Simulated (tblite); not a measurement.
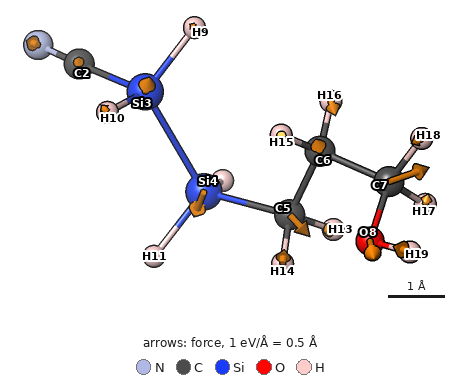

Starting geometry of C₄H₁₁NOSi₂ with the computed forces as orange arrows. The picture is a ball-and-stick view, seen from a free direction.

All numbers below come from GFN2-xTB geometry optimisation, gas phase (tblite 0.8.0). 

What follows when this structure is relaxed?

It isn't relaxed: the largest force vector, on a C atom, is 1.83 eV/Å. The final displacements have little in common with the starting forces (cosine between the two patterns 0.07). The energy falls by 9.62 kcal/mol in 155 geometry steps. The atom that moves furthest after the best rigid fit is an H atom (1.02 Å). By element the largest moves are H 1.02 Å, O 0.69 Å, N 0.58 Å, C 0.47 Å, Si 0.34 Å. Some distances before and after: Si–Si 2.229 → 2.318 Å, C–Si 1.854 → 1.903 Å, C–O 1.383 → 1.412 Å, C–Si 1.838 → 1.867 Å. Bond angles that change, for instance: C–Si–H 112.0° → 103.1°, Si–Si–H 108.4° → 117.1°, C–C–C 105.7° → 111.5°. Among other motions, groups turn about C–Si by about 45°, C–O by about 25°.

The GFN2-xTB geometry optimisation behind this (19 atoms in its input) took 2.2 s of wall time on one thread of Arm Neoverse N1, with a peak memory of 0.18 GiB. The host was shared with other jobs, which can slow a run.
